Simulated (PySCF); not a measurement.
NMR shielding calculation of C₂H₁₁PSSi₂

C₂H₁₁PSSi₂, SMILES C[SiH2]S[Si@@H](C)P, computed with GIAO PBE0/pcSseg-1 NMR shielding, non-relativistic, IEF-PCM tetrahydrofuran (PySCF 2.14.0).

The geometry comes from this level: GFN2-xTB, coordinate held. Figures and captions count atoms from 1; the log counts them from 0 in places.

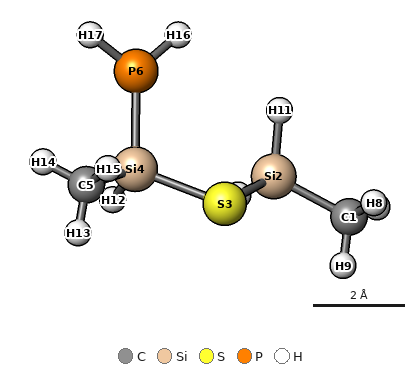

Fig. 1: The structure as given in the input (ball-and-stick view, seen at a tilt; atoms are numbered from 1 in the order of the input). Bond lengths as drawn: C–H 1.08 to 1.09 Å, C–Si 1.89 Å, H–P 1.34 to 1.35 Å, H–Si 1.46 to 1.47 Å, P–Si 2.19 Å and S–Si 2.15 Å.

### Key numbers

- outcome: converged
- total energy: −1400.726295 hartree
- HOMO: −5.98 eV
- LUMO: −0.38 eV
- dipole moment: 0.95 D
- isotropic shielding, C: 185.5 to 190.6 ppm
- isotropic shielding, Si: 361.0 to 376.9 ppm
- isotropic shielding, S: 755.7 ppm
- isotropic shielding, P: 623.1 ppm
- isotropic shielding, H: 25.6 to 31.2 ppm
- hardware: 1 CPU thread, shared host
- wall time: 27 s
- peak memory: 1 GiB

### The input
```
{"job": {"kind": "nmr", "xc": "PBE0", "basis": "pcSseg-1", "solvent": "tetrahydrofuran", "every": 1, "pop": false}, "charge": 0, "multiplicity": 1}
C      3.372931     0.920806     0.456579
Si     1.611620     1.078110    -0.205490
S      0.700329    -0.839609     0.159371
Si    -1.157973    -0.705817    -0.909490
C     -2.159661    -2.280987    -0.605291
P     -2.366519     0.971671    -0.201578
H      3.932814     1.835863     0.292332
H      3.368882     0.714591     1.523097
H      3.904764     0.108121    -0.030131
H      1.564459     1.320635    -1.645645
H      0.823727     2.086302     0.500217
H     -0.813280    -0.519064    -2.323986
H     -1.687652    -3.135166    -1.078790
H     -3.157473    -2.169699    -1.017637
H     -2.251147    -2.492307     0.455765
H     -2.002212     2.176174     0.273199
H     -3.712828     0.941480    -0.179008
```

The first line tells a small driver script what to run in PySCF; the rest is the geometry in Å.

Launched with:
```bash
OMP_NUM_THREADS=1 python <driver script> task.json out
```

### Output
```
coarse grid: 15488 points
cycle   1  E = -1400.6340894549  dE =  2.681e-01  |g| = 4.607e-01  |ddm| = 3.695e+00
cycle   2  E = -1400.6250278700  dE =  9.062e-03  |g| = 4.996e-01  |ddm| = 9.194e-01
cycle   3  E = -1400.6900064099  dE = -6.498e-02  |g| = 3.058e-02  |ddm| = 4.905e-01
cycle   4  E = -1400.6902379888  dE = -2.316e-04  |g| = 1.440e-02  |ddm| = 5.152e-02
cycle   5  E = -1400.6902908218  dE = -5.283e-05  |g| = 2.209e-03  |ddm| = 1.987e-02
cycle   6  E = -1400.6902916633  dE = -8.415e-07  |g| = 8.095e-04  |ddm| = 3.847e-03
final grid: 129032 points
cycle   7  E = -1400.7262817567  dE = -2.417e-05  |g| = 7.266e-03  |ddm| = 2.361e-02
cycle   8  E = -1400.7262768139  dE =  4.943e-06  |g| = 8.411e-03  |ddm| = 1.427e-02
cycle   9  E = -1400.7262949101  dE = -1.810e-05  |g| = 3.571e-04  |ddm| = 7.589e-03
cycle  10  E = -1400.7262949366  dE = -2.651e-08  |g| = 9.393e-05  |ddm| = 4.785e-04
cycle  11  E = -1400.7262949387  dE = -2.082e-09  |g| = 1.831e-05  |ddm| = 1.257e-04
cycle  12  E = -1400.7262949388  dE = -8.276e-11  |g| = 7.393e-06  |ddm| = 2.891e-05
```

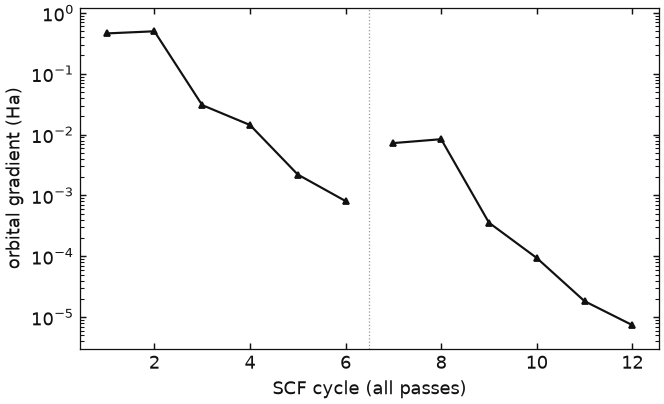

Fig. 2: Convergence of the self-consistent field: orbital gradient against the SCF cycle. The dotted line marks the change from a coarse to the final integration grid. The first 6 cycles use a coarse grid, the final grid takes over at cycle 7, and the field converges after 12 cycles in all.

```
converged SCF energy = -1400.7262949388

GIAO shielding tensors (ppm)
atom      isotropic    diamagn.    paramagn.     s11        s22        s33       span
  0 C      190.550     253.428     -62.877    182.877    189.417    199.357     16.481
  1 Si     376.853     882.098    -505.245    340.332    373.142    417.087     76.755
  2 S      755.686    1063.784    -308.098    674.874    742.585    849.600    174.726
  3 Si     361.026     880.343    -519.317    328.773    368.461    385.845     57.072
  4 C      185.547     253.821     -68.273    176.977    183.797    195.868     18.891
  5 P      623.136     972.813    -349.677    493.345    631.334    744.729    251.384
  6 H       31.209      27.415       3.794     26.171     27.483     39.973     13.801
  7 H       31.024      30.785       0.239     26.105     29.265     37.703     11.597
  8 H       31.089      30.003       1.086     26.127     29.318     37.821     11.694
  9 H       26.927      30.970      -4.042     22.801     26.092     31.888      9.086
 10 H       27.065      32.166      -5.101     21.699     27.918     31.579      9.880
 11 H       25.599      30.080      -4.481     21.609     24.098     31.090      9.481
 12 H       31.046      29.439       1.607     26.090     28.014     39.035     12.945
 13 H       31.114      28.214       2.900     25.807     29.170     38.365     12.557
 14 H       31.029      31.094      -0.065     26.722     29.158     37.207     10.485
 15 H       29.547      32.886      -3.339     22.192     27.778     38.672     16.481
 16 H       29.925      31.508      -1.582     23.233     26.247     40.296     17.064
```

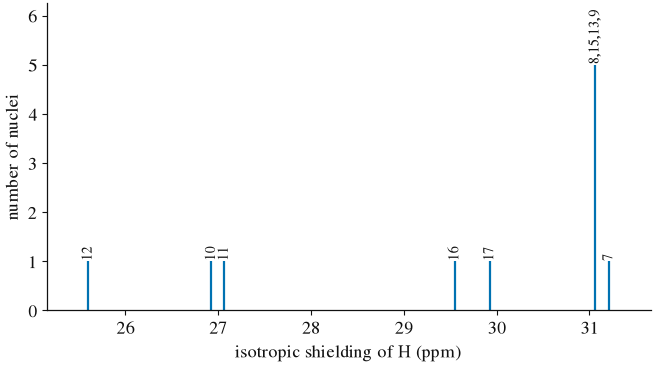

Fig. 3: Isotropic shieldings of the hydrogen nuclei in this fixed geometry, labelled by atom number; shielding grows to the right, so chemical shift grows to the left. The least shielded is H12 (25.6 ppm), the most shielded H7 (31.2 ppm).

Hardware used: one thread of Arm Neoverse V1. The machine was shared with other jobs.
